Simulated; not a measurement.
**Molecular dynamics, with input and output: WH₅F (part 1 of 3)**

WH₅F, computed with RKS B3LYP-D4/def2-SVPD.

It belongs to a series of runs on one base structure; here: dynamics from the highest image of the converged band. Figures and captions count atoms from 1; the log counts them from 0 in places.

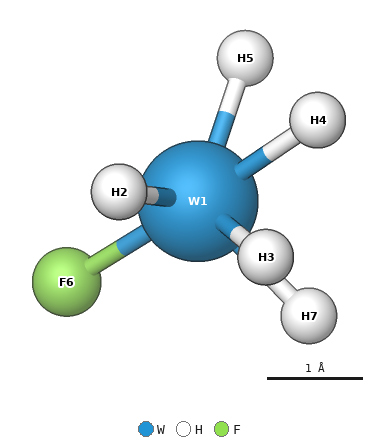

Figure 1. The starting structure (ball-and-stick view, seen at a tilt; atoms are numbered from 1 in the order of the input). Sticks mark near contacts.

### Input
```yaml
crystal:
  periodic: [false, false, false]
  atoms:
    - { symbol: W, position_ang: [-0.078298, -0.298618, 0.11365] }
    - { symbol: H, position_ang: [0.781141, -0.161135, 1.556577] }
    - { symbol: H, position_ang: [1.283226, 0.657132, 0.16496] }
    - { symbol: H, position_ang: [-0.126363, 1.458865, 0.20496] }
    - { symbol: H, position_ang: [-1.60552, 0.442027, 0.153258] }
    - { symbol: F, position_ang: [-0.133553, -2.216136, 0.014637] }
    - { symbol: H, position_ang: [0.779066, -0.012135, -1.308342] }
basis:
  gaussian: { orbitals: def2-SVPD }
hamiltonian:
  xc: b3lyp
  dispersion: d4
md:
  timestep: 0.5
  n_steps: 200
  ensemble: nve
  temperature: 300.0
  initial_velocities: maxwell_boltzmann
  seed: 7231
```

Hardware: 2 threads of AMD EPYC (Zen 5), 32 GiB of memory available, shared host.

Launch command:
```bash
dft run input.yaml --threads 2 --pin off --max-ram 3072MiB --backend cpu --events-out ev --progress --plain --runs-dir out
```

### Log
```
Engine: dft, x86_64-unknown-linux-gnu
Functional definition: B3LYP
  parameter a0 = 0.2
  parameter ax = 0.72
  parameter ac = 0.81
  exchange = (1 - a0 - ax)*slater_x + ax*b88_x + a0*exact_x
  correlation = (1 - ac)*vwn_rpa_c + ac*lyp_c
861 factors; their error is unknown
mean field evaluation 1: about -4618.3010 eV, gradient 3.8e1 eV
mean field evaluation 2: about -4604.2104 eV, gradient 1.0e2 eV
mean field evaluation 4: about -4621.0114 eV, gradient 3.3e0 eV
mean field evaluation 8: about -4621.0310 eV, gradient 1.3e-1 eV
mean field evaluation 16: about -4621.0753 eV, gradient 4.8e-5 eV
mean field -4621.07531165 eV, -169.8213854257 hartree, gradient 4.8e-5 eV, S^2 0.000000; 0 other end points of the search recorded, 0 dependent functions left out
the calculation of the forces begins
reference -4621.07556611 eV, -169.8213947769 hartree; 14, 14 occupied and 84, 84 virtual orbitals, 861 factors
md step     0: t =     0.00 fs  T =   300.0 K  F+E_penalty+E_count = -4621.25293181 eV  E_kin = 0.193890 eV  conserved = -4621.05904181 eV  (29 SCF iters)
these checks for a lower state are left out or cut short: starts, cluster_reference, orbital_swaps, neighbouring_geometries, increment
861 factors; their error is unknown
mean field -4621.07145242 eV, -169.8212436019 hartree, gradient 1.8e-5 eV, S^2 0.000000; 0 other end points of the search recorded, 0 dependent functions left out
the calculation of the forces begins
reference -4621.07170727 eV, -169.8212529672 hartree; 14, 14 occupied and 84, 84 virtual orbitals, 861 factors
md step     1: t =     0.50 fs  T =   293.7 K  F+E_penalty+E_count = -4621.24880362 eV  E_kin = 0.189819 eV  conserved = -4621.05898485 eV  (36 SCF iters, 9 dispersion substeps)
[... from here on the SCF iterations and repeated set-up lines of each step are left out, up to the last step ...]
md step     2: t =     1.00 fs  T =   276.0 K  F+E_penalty+E_count = -4621.23724306 eV  E_kin = 0.178375 eV  conserved = -4621.05886801 eV  (35 SCF iters, 9 dispersion substeps)
md step     3: t =     1.50 fs  T =   249.6 K  F+E_penalty+E_count = -4621.22003360 eV  E_kin = 0.161322 eV  conserved = -4621.05871145 eV  (35 SCF iters, 9 dispersion substeps)
md step     4: t =     2.00 fs  T =   218.3 K  F+E_penalty+E_count = -4621.19960781 eV  E_kin = 0.141070 eV  conserved = -4621.05853815 eV  (37 SCF iters, 9 dispersion substeps)
md step     5: t =     2.50 fs  T =   186.2 K  F+E_penalty+E_count = -4621.17868754 eV  E_kin = 0.120318 eV  conserved = -4621.05836960 eV  (36 SCF iters, 9 dispersion substeps)
md step     6: t =     3.00 fs  T =   157.4 K  F+E_penalty+E_count = -4621.15993348 eV  E_kin = 0.101708 eV  conserved = -4621.05822550 eV  (36 SCF iters, 9 dispersion substeps)
md step     7: t =     3.50 fs  T =   135.4 K  F+E_penalty+E_count = -4621.14563126 eV  E_kin = 0.087510 eV  conserved = -4621.05812096 eV  (37 SCF iters, 9 dispersion substeps)
md step     8: t =     4.00 fs  T =   122.8 K  F+E_penalty+E_count = -4621.13744538 eV  E_kin = 0.079380 eV  conserved = -4621.05806586 eV  (37 SCF iters, 9 dispersion substeps)
md step     9: t =     4.50 fs  T =   121.0 K  F+E_penalty+E_count = -4621.13625754 eV  E_kin = 0.078193 eV  conserved = -4621.05806416 eV  (37 SCF iters, 9 dispersion substeps)
md step    10: t =     5.00 fs  T =   129.9 K  F+E_penalty+E_count = -4621.14210030 eV  E_kin = 0.083986 eV  conserved = -4621.05811395 eV  (37 SCF iters, 9 dispersion substeps)
md step    11: t =     5.50 fs  T =   148.5 K  F+E_penalty+E_count = -4621.15418513 eV  E_kin = 0.095977 eV  conserved = -4621.05820826 eV  (37 SCF iters, 9 dispersion substeps)
md step    12: t =     6.00 fs  T =   174.3 K  F+E_penalty+E_count = -4621.17101430 eV  E_kin = 0.112678 eV  conserved = -4621.05833602 eV  (37 SCF iters, 9 dispersion substeps)
md step    13: t =     6.50 fs  T =   204.4 K  F+E_penalty+E_count = -4621.19055955 eV  E_kin = 0.132076 eV  conserved = -4621.05848325 eV  (37 SCF iters, 9 dispersion substeps)
md step    14: t =     7.00 fs  T =   235.0 K  F+E_penalty+E_count = -4621.21048989 eV  E_kin = 0.151856 eV  conserved = -4621.05863385 eV  (37 SCF iters, 9 dispersion substeps)
md step    15: t =     7.50 fs  T =   262.5 K  F+E_penalty+E_count = -4621.22843352 eV  E_kin = 0.169663 eV  conserved = -4621.05877049 eV  (37 SCF iters, 9 dispersion substeps)
md step    16: t =     8.00 fs  T =   283.7 K  F+E_penalty+E_count = -4621.24226039 eV  E_kin = 0.183385 eV  conserved = -4621.05887517 eV  (32 SCF iters, 9 dispersion substeps)
md step    17: t =     8.50 fs  T =   296.2 K  F+E_penalty+E_count = -4621.25036988 eV  E_kin = 0.191439 eV  conserved = -4621.05893055 eV  (37 SCF iters, 9 dispersion substeps)
md step    18: t =     9.00 fs  T =   298.7 K  F+E_penalty+E_count = -4621.25195903 eV  E_kin = 0.193036 eV  conserved = -4621.05892338 eV  (37 SCF iters, 9 dispersion substeps)
md step    19: t =     9.50 fs  T =   291.5 K  F+E_penalty+E_count = -4621.24722656 eV  E_kin = 0.188380 eV  conserved = -4621.05884698 eV  (37 SCF iters, 9 dispersion substeps)
md step    20: t =    10.00 fs  T =   276.6 K  F+E_penalty+E_count = -4621.23746157 eV  E_kin = 0.178756 eV  conserved = -4621.05870586 eV  (37 SCF iters, 9 dispersion substeps)
md step    21: t =    10.50 fs  T =   257.5 K  F+E_penalty+E_count = -4621.22495834 eV  E_kin = 0.166441 eV  conserved = -4621.05851772 eV  (37 SCF iters, 9 dispersion substeps)
md step    22: t =    11.00 fs  T =   238.9 K  F+E_penalty+E_count = -4621.21272601 eV  E_kin = 0.154413 eV  conserved = -4621.05831290 eV  (37 SCF iters, 9 dispersion substeps)
md step    23: t =    11.50 fs  T =   225.7 K  F+E_penalty+E_count = -4621.20400814 eV  E_kin = 0.145879 eV  conserved = -4621.05812935 eV  (35 SCF iters, 9 dispersion substeps)
md step    24: t =    12.00 fs  T =   222.3 K  F+E_penalty+E_count = -4621.20169144 eV  E_kin = 0.143687 eV  conserved = -4621.05800402 eV  (38 SCF iters, 9 dispersion substeps)
md step    25: t =    12.50 fs  T =   231.7 K  F+E_penalty+E_count = -4621.20773558 eV  E_kin = 0.149772 eV  conserved = -4621.05796341 eV  (38 SCF iters, 9 dispersion substeps)
md step    26: t =    13.00 fs  T =   254.9 K  F+E_penalty+E_count = -4621.22276958 eV  E_kin = 0.164754 eV  conserved = -4621.05801600 eV  (37 SCF iters, 9 dispersion substeps)
md step    27: t =    13.50 fs  T =   290.6 K  F+E_penalty+E_count = -4621.24596476 eV  E_kin = 0.187814 eV  conserved = -4621.05815040 eV  (38 SCF iters, 9 dispersion substeps)
md step    28: t =    14.00 fs  T =   335.6 K  F+E_penalty+E_count = -4621.27521410 eV  E_kin = 0.216875 eV  conserved = -4621.05833903 eV  (36 SCF iters, 9 dispersion substeps)
md step    29: t =    14.50 fs  T =   385.3 K  F+E_penalty+E_count = -4621.30756221 eV  E_kin = 0.249017 eV  conserved = -4621.05854570 eV  (36 SCF iters, 9 dispersion substeps)
md step    30: t =    15.00 fs  T =   434.8 K  F+E_penalty+E_count = -4621.33976939 eV  E_kin = 0.281035 eV  conserved = -4621.05873469 eV  (35 SCF iters, 9 dispersion substeps)
md step    31: t =    15.50 fs  T =   479.7 K  F+E_penalty+E_count = -4621.36887515 eV  E_kin = 0.309998 eV  conserved = -4621.05887722 eV  (36 SCF iters, 9 dispersion substeps)
md step    32: t =    16.00 fs  T =   516.3 K  F+E_penalty+E_count = -4621.39265340 eV  E_kin = 0.333698 eV  conserved = -4621.05895585 eV  (35 SCF iters, 11 dispersion substeps)
md step    33: t =    16.50 fs  T =   543.0 K  F+E_penalty+E_count = -4621.40989424 eV  E_kin = 0.350929 eV  conserved = -4621.05896491 eV  (36 SCF iters, 11 dispersion substeps)
md step    34: t =    17.00 fs  T =   559.5 K  F+E_penalty+E_count = -4621.42049749 eV  E_kin = 0.361588 eV  conserved = -4621.05890952 eV  (33 SCF iters, 11 dispersion substeps)
md step    35: t =    17.50 fs  T =   567.2 K  F+E_penalty+E_count = -4621.42539516 eV  E_kin = 0.366592 eV  conserved = -4621.05880316 eV  (35 SCF iters, 11 dispersion substeps)
md step    36: t =    18.00 fs  T =   568.9 K  F+E_penalty+E_count = -4621.42634112 eV  E_kin = 0.367676 eV  conserved = -4621.05866463 eV  (35 SCF iters, 11 dispersion substeps)
md step    37: t =    18.50 fs  T =   568.0 K  F+E_penalty+E_count = -4621.42561341 eV  E_kin = 0.367098 eV  conserved = -4621.05851504 eV  (35 SCF iters, 11 dispersion substeps)
md step    38: t =    19.00 fs  T =   568.3 K  F+E_penalty+E_count = -4621.42567548 eV  E_kin = 0.367300 eV  conserved = -4621.05837545 eV  (35 SCF iters, 11 dispersion substeps)
md step    39: t =    19.50 fs  T =   573.4 K  F+E_penalty+E_count = -4621.42883927 eV  E_kin = 0.370575 eV  conserved = -4621.05826432 eV  (35 SCF iters, 11 dispersion substeps)
md step    40: t =    20.00 fs  T =   586.1 K  F+E_penalty+E_count = -4621.43697095 eV  E_kin = 0.378776 eV  conserved = -4621.05819516 eV  (37 SCF iters, 11 dispersion substeps)
md step    41: t =    20.50 fs  T =   608.2 K  F+E_penalty+E_count = -4621.45127320 eV  E_kin = 0.393098 eV  conserved = -4621.05817536 eV  (37 SCF iters, 11 dispersion substeps)
md step    42: t =    21.00 fs  T =   640.5 K  F+E_penalty+E_count = -4621.47216587 eV  E_kin = 0.413960 eV  conserved = -4621.05820568 eV  (37 SCF iters, 11 dispersion substeps)
md step    43: t =    21.50 fs  T =   682.3 K  F+E_penalty+E_count = -4621.49927202 eV  E_kin = 0.440991 eV  conserved = -4621.05828093 eV  (37 SCF iters, 11 dispersion substeps)
md step    44: t =    22.00 fs  T =   732.0 K  F+E_penalty+E_count = -4621.53149966 eV  E_kin = 0.473108 eV  conserved = -4621.05839141 eV  (37 SCF iters, 11 dispersion substeps)
md step    45: t =    22.50 fs  T =   787.1 K  F+E_penalty+E_count = -4621.56719720 eV  E_kin = 0.508673 eV  conserved = -4621.05852427 eV  (37 SCF iters, 11 dispersion substeps)
md step    46: t =    23.00 fs  T =   844.3 K  F+E_penalty+E_count = -4621.60435757 eV  E_kin = 0.545692 eV  conserved = -4621.05866554 eV  (37 SCF iters, 13 dispersion substeps)
md step    47: t =    23.50 fs  T =   900.6 K  F+E_penalty+E_count = -4621.64084566 eV  E_kin = 0.582045 eV  conserved = -4621.05880078 eV  (36 SCF iters, 13 dispersion substeps)
md step    48: t =    24.00 fs  T =   952.7 K  F+E_penalty+E_count = -4621.67463211 eV  E_kin = 0.615716 eV  conserved = -4621.05891595 eV  (36 SCF iters, 13 dispersion substeps)
md step    49: t =    24.50 fs  T =   998.0 K  F+E_penalty+E_count = -4621.70401717 eV  E_kin = 0.645019 eV  conserved = -4621.05899837 eV  (36 SCF iters, 13 dispersion substeps)
md step    50: t =    25.00 fs  T =  1034.8 K  F+E_penalty+E_count = -4621.72782669 eV  E_kin = 0.668787 eV  conserved = -4621.05903931 eV  (36 SCF iters, 13 dispersion substeps)
md step    51: t =    25.50 fs  T =  1062.2 K  F+E_penalty+E_count = -4621.74555039 eV  E_kin = 0.686516 eV  conserved = -4621.05903480 eV  (36 SCF iters, 13 dispersion substeps)
md step    52: t =    26.00 fs  T =  1080.6 K  F+E_penalty+E_count = -4621.75739377 eV  E_kin = 0.698405 eV  conserved = -4621.05898848 eV  (37 SCF iters, 13 dispersion substeps)
md step    53: t =    26.50 fs  T =  1091.3 K  F+E_penalty+E_count = -4621.76420980 eV  E_kin = 0.705297 eV  conserved = -4621.05891250 eV  (32 SCF iters, 13 dispersion substeps)
md step    54: t =    27.00 fs  T =  1096.2 K  F+E_penalty+E_count = -4621.76729772 eV  E_kin = 0.708471 eV  conserved = -4621.05882640 eV  (36 SCF iters, 13 dispersion substeps)
md step    55: t =    27.50 fs  T =  1097.5 K  F+E_penalty+E_count = -4621.76809005 eV  E_kin = 0.709337 eV  conserved = -4621.05875312 eV  (35 SCF iters, 13 dispersion substeps)
md step    56: t =    28.00 fs  T =  1097.1 K  F+E_penalty+E_count = -4621.76779287 eV  E_kin = 0.709080 eV  conserved = -4621.05871243 eV  (36 SCF iters, 13 dispersion substeps)
md step    57: t =    28.50 fs  T =  1096.0 K  F+E_penalty+E_count = -4621.76707516 eV  E_kin = 0.708360 eV  conserved = -4621.05871513 eV  (36 SCF iters, 13 dispersion substeps)
md step    58: t =    29.00 fs  T =  1094.1 K  F+E_penalty+E_count = -4621.76589710 eV  E_kin = 0.707137 eV  conserved = -4621.05876021 eV  (36 SCF iters, 13 dispersion substeps)
md step    59: t =    29.50 fs  T =  1090.3 K  F+E_penalty+E_count = -4621.76352433 eV  E_kin = 0.704689 eV  conserved = -4621.05883536 eV  (36 SCF iters, 13 dispersion substeps)
md step    60: t =    30.00 fs  T =  1082.8 K  F+E_penalty+E_count = -4621.75871658 eV  E_kin = 0.699795 eV  conserved = -4621.05892165 eV  (35 SCF iters, 13 dispersion substeps)
md step    61: t =    30.50 fs  T =  1069.2 K  F+E_penalty+E_count = -4621.75002300 eV  E_kin = 0.691023 eV  conserved = -4621.05899986 eV  (34 SCF iters, 13 dispersion substeps)
md step    62: t =    31.00 fs  T =  1047.6 K  F+E_penalty+E_count = -4621.73609139 eV  E_kin = 0.677036 eV  conserved = -4621.05905512 eV  (35 SCF iters, 13 dispersion substeps)
md step    63: t =    31.50 fs  T =  1016.3 K  F+E_penalty+E_count = -4621.71591520 eV  E_kin = 0.656836 eV  conserved = -4621.05907913 eV  (34 SCF iters, 13 dispersion substeps)
md step    64: t =    32.00 fs  T =   974.7 K  F+E_penalty+E_count = -4621.68898536 eV  E_kin = 0.629917 eV  conserved = -4621.05906862 eV  (34 SCF iters, 13 dispersion substeps)
md step    65: t =    32.50 fs  T =   922.7 K  F+E_penalty+E_count = -4621.65536063 eV  E_kin = 0.596337 eV  conserved = -4621.05902349 eV  (35 SCF iters, 13 dispersion substeps)
md step    66: t =    33.00 fs  T =   861.4 K  F+E_penalty+E_count = -4621.61568388 eV  E_kin = 0.556739 eV  conserved = -4621.05894455 eV  (35 SCF iters, 13 dispersion substeps)
md step    67: t =    33.50 fs  T =   792.7 K  F+E_penalty+E_count = -4621.57116590 eV  E_kin = 0.512331 eV  conserved = -4621.05883496 eV  (35 SCF iters, 13 dispersion substeps)
md step    68: t =    34.00 fs  T =   719.2 K  F+E_penalty+E_count = -4621.52353212 eV  E_kin = 0.464832 eV  conserved = -4621.05870041 eV  (35 SCF iters, 13 dispersion substeps)
md step    69: t =    34.50 fs  T =   644.2 K  F+E_penalty+E_count = -4621.47492416 eV  E_kin = 0.416374 eV  conserved = -4621.05855010 eV  (35 SCF iters, 13 dispersion substeps)
md step    70: t =    35.00 fs  T =   571.5 K  F+E_penalty+E_count = -4621.42774559 eV  E_kin = 0.369349 eV  conserved = -4621.05839634 eV  (35 SCF iters, 13 dispersion substeps)
md step    71: t =    35.50 fs  T =   504.7 K  F+E_penalty+E_count = -4621.38445771 eV  E_kin = 0.326204 eV  conserved = -4621.05825389 eV  (36 SCF iters, 13 dispersion substeps)
md step    72: t =    36.00 fs  T =   447.5 K  F+E_penalty+E_count = -4621.34734314 eV  E_kin = 0.289206 eV  conserved = -4621.05813724 eV  (32 SCF iters, 13 dispersion substeps)
md step    73: t =    36.50 fs  T =   402.6 K  F+E_penalty+E_count = -4621.31827336 eV  E_kin = 0.260215 eV  conserved = -4621.05805841 eV  (35 SCF iters, 13 dispersion substeps)
md step    74: t =    37.00 fs  T =   372.1 K  F+E_penalty+E_count = -4621.29851693 eV  E_kin = 0.240492 eV  conserved = -4621.05802488 eV  (35 SCF iters, 13 dispersion substeps)
md step    75: t =    37.50 fs  T =   356.8 K  F+E_penalty+E_count = -4621.28862054 eV  E_kin = 0.230582 eV  conserved = -4621.05803849 eV  (35 SCF iters, 13 dispersion substeps)
md step    76: t =    38.00 fs  T =   356.3 K  F+E_penalty+E_count = -4621.28837941 eV  E_kin = 0.230284 eV  conserved = -4621.05809544 eV  (36 SCF iters, 13 dispersion substeps)
md step    77: t =    38.50 fs  T =   369.3 K  F+E_penalty+E_count = -4621.29689623 eV  E_kin = 0.238709 eV  conserved = -4621.05818755 eV  (36 SCF iters, 13 dispersion substeps)
md step    78: t =    39.00 fs  T =   393.6 K  F+E_penalty+E_count = -4621.31271283 eV  E_kin = 0.254409 eV  conserved = -4621.05830335 eV  (36 SCF iters, 13 dispersion substeps)
md step    79: t =    39.50 fs  T =   426.4 K  F+E_penalty+E_count = -4621.33399281 eV  E_kin = 0.275563 eV  conserved = -4621.05842982 eV  (35 SCF iters, 13 dispersion substeps)
md step    80: t =    40.00 fs  T =   464.5 K  F+E_penalty+E_count = -4621.35873060 eV  E_kin = 0.300177 eV  conserved = -4621.05855359 eV  (35 SCF iters, 13 dispersion substeps)
md step    81: t =    40.50 fs  T =   504.9 K  F+E_penalty+E_count = -4621.38496565 eV  E_kin = 0.326304 eV  conserved = -4621.05866207 eV  (37 SCF iters, 13 dispersion substeps)
md step    82: t =    41.00 fs  T =   545.0 K  F+E_penalty+E_count = -4621.41098294 eV  E_kin = 0.352238 eV  conserved = -4621.05874483 eV  (37 SCF iters, 13 dispersion substeps)
md step    83: t =    41.50 fs  T =   582.8 K  F+E_penalty+E_count = -4621.43547949 eV  E_kin = 0.376685 eV  conserved = -4621.05879476 eV  (36 SCF iters, 13 dispersion substeps)
md step    84: t =    42.00 fs  T =   617.2 K  F+E_penalty+E_count = -4621.45767622 eV  E_kin = 0.398867 eV  conserved = -4621.05880913 eV  (37 SCF iters, 13 dispersion substeps)
md step    85: t =    42.50 fs  T =   647.6 K  F+E_penalty+E_count = -4621.47735492 eV  E_kin = 0.418564 eV  conserved = -4621.05879128 eV  (36 SCF iters, 13 dispersion substeps)
md step    86: t =    43.00 fs  T =   674.7 K  F+E_penalty+E_count = -4621.49480424 eV  E_kin = 0.436054 eV  conserved = -4621.05875044 eV  (37 SCF iters, 13 dispersion substeps)
md step    87: t =    43.50 fs  T =   699.3 K  F+E_penalty+E_count = -4621.51067678 eV  E_kin = 0.451977 eV  conserved = -4621.05869989 eV  (35 SCF iters, 13 dispersion substeps)
md step    88: t =    44.00 fs  T =   722.8 K  F+E_penalty+E_count = -4621.52578173 eV  E_kin = 0.467128 eV  conserved = -4621.05865406 eV  (34 SCF iters, 13 dispersion substeps)
md step    89: t =    44.50 fs  T =   746.1 K  F+E_penalty+E_count = -4621.54085883 eV  E_kin = 0.482234 eV  conserved = -4621.05862501 eV  (34 SCF iters, 13 dispersion substeps)
md step    90: t =    45.00 fs  T =   770.2 K  F+E_penalty+E_count = -4621.55638827 eV  E_kin = 0.497768 eV  conserved = -4621.05861987 eV  (31 SCF iters, 13 dispersion substeps)
md step    91: t =    45.50 fs  T =   795.1 K  F+E_penalty+E_count = -4621.57247967 eV  E_kin = 0.513841 eV  conserved = -4621.05863873 eV  (35 SCF iters, 13 dispersion substeps)
md step    92: t =    46.00 fs  T =   820.3 K  F+E_penalty+E_count = -4621.58886018 eV  E_kin = 0.530184 eV  conserved = -4621.05867661 eV  (35 SCF iters, 13 dispersion substeps)
md step    93: t =    46.50 fs  T =   845.1 K  F+E_penalty+E_count = -4621.60494266 eV  E_kin = 0.546217 eV  conserved = -4621.05872582 eV  (35 SCF iters, 13 dispersion substeps)
md step    94: t =    47.00 fs  T =   868.3 K  F+E_penalty+E_count = -4621.61993630 eV  E_kin = 0.561157 eV  conserved = -4621.05877913 eV  (35 SCF iters, 13 dispersion substeps)
md step    95: t =    47.50 fs  T =   888.3 K  F+E_penalty+E_count = -4621.63295690 eV  E_kin = 0.574126 eV  conserved = -4621.05883128 eV  (36 SCF iters, 13 dispersion substeps)
md step    96: t =    48.00 fs  T =   904.0 K  F+E_penalty+E_count = -4621.64311322 eV  E_kin = 0.584234 eV  conserved = -4621.05887874 eV  (34 SCF iters, 13 dispersion substeps)
md step    97: t =    48.50 fs  T =   913.9 K  F+E_penalty+E_count = -4621.64957091 eV  E_kin = 0.590653 eV  conserved = -4621.05891828 eV  (34 SCF iters, 13 dispersion substeps)
md step    98: t =    49.00 fs  T =   917.0 K  F+E_penalty+E_count = -4621.65161371 eV  E_kin = 0.592668 eV  conserved = -4621.05894566 eV  (35 SCF iters, 13 dispersion substeps)
md step    99: t =    49.50 fs  T =   912.5 K  F+E_penalty+E_count = -4621.64872158 eV  E_kin = 0.589767 eV  conserved = -4621.05895488 eV  (35 SCF iters, 13 dispersion substeps)
md step   100: t =    50.00 fs  T =   900.1 K  F+E_penalty+E_count = -4621.64066998 eV  E_kin = 0.581730 eV  conserved = -4621.05893956 eV  (35 SCF iters, 13 dispersion substeps)
md step   101: t =    50.50 fs  T =   880.0 K  F+E_penalty+E_count = -4621.62763047 eV  E_kin = 0.568735 eV  conserved = -4621.05889547 eV  (35 SCF iters, 13 dispersion substeps)
md step   102: t =    51.00 fs  T =   853.2 K  F+E_penalty+E_count = -4621.61023676 eV  E_kin = 0.551414 eV  conserved = -4621.05882260 eV  (36 SCF iters, 13 dispersion substeps)
```

Timing: the B3LYP-D4/def2-SVPD dynamics run behind this (7 atoms in its input) took 3.3 min of wall time on 2 threads of AMD EPYC 9R45 (Zen 5). The machine was shared, so the time is rough. The program was a development build.
